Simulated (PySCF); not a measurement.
C5H10N (SMILES [H]/N=[C]/C(C)(C)C) (doublet)

Input

```
{"job": {"kind": "epr", "basis": "pcH-1"}, "charge": 0, "multiplicity": 2}
C      0.388057     1.388456    -0.200059
C     -0.054131    -0.072462    -0.026627
C     -1.105225    -0.429697    -1.084640
C     -0.640874    -0.279956     1.376780
C      1.086965    -1.010687    -0.154997
N      2.299548    -0.766667    -0.118842
H      0.808630     1.538115    -1.191261
H     -0.462495     2.055108    -0.072832
H      1.148704     1.636686     0.535118
H     -0.694226    -0.307079    -2.084400
H     -1.971077     0.220935    -0.984322
H     -1.430131    -1.461266    -0.968871
H      0.098494    -0.037181     2.136921
H     -1.506547     0.364490     1.513515
H     -0.950419    -1.313839     1.513334
H      2.977129    -1.516011    -0.200231
```

Run with:

```sh
OMP_NUM_THREADS=1 python probes_run.py task.json out
```

Geometry: GFN2-xTB.

The calculation used PySCF 2.14.0, density-fitted response routines, UKS B3LYP, pcH-1 on C H N, non-relativistic, mean-field spin-orbit, GIAO.

Q: What can the converged electron density, electron localisation function and spin density tell about the bonding?

A: C–C (1.53 Å): ρ is about 1.6 e/Å³ halfway; the ELF peaks at about 0.95 between the atoms; localised, covalent bonding.
C–H (1.09 Å): ρ is about 2 e/Å³ halfway; the ELF climbs to about 1 towards the hydrogen, as it does in any bond to H; an ordinary covalent bond to hydrogen.
The unpaired spin (1 electron) lies mostly on C5 (about 0.6), N6 (about 0.2) and C2 (about 0.1), in electrons by Hirshfeld's partition.

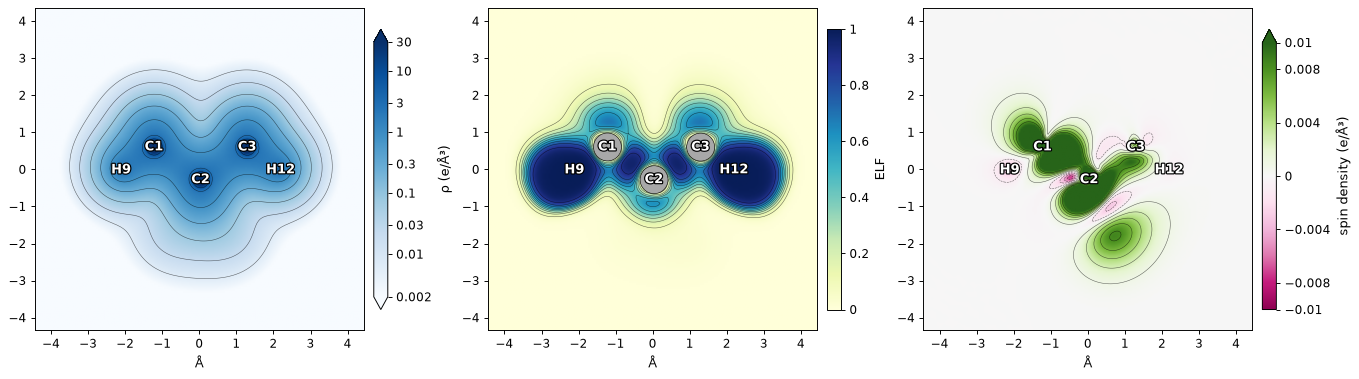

Computed electron density, electron localisation function and spin density on the plane of atoms C2, C3 and H12, in this order. Grey discs cover the atomic cores in the ELF map. 

Timing: the PySCF run behind this (16 atoms in its input) took 38 s of wall time on one thread of AMD EPYC 7B13, with a peak memory of 1 GiB. The host was shared with other jobs, which can slow a run.
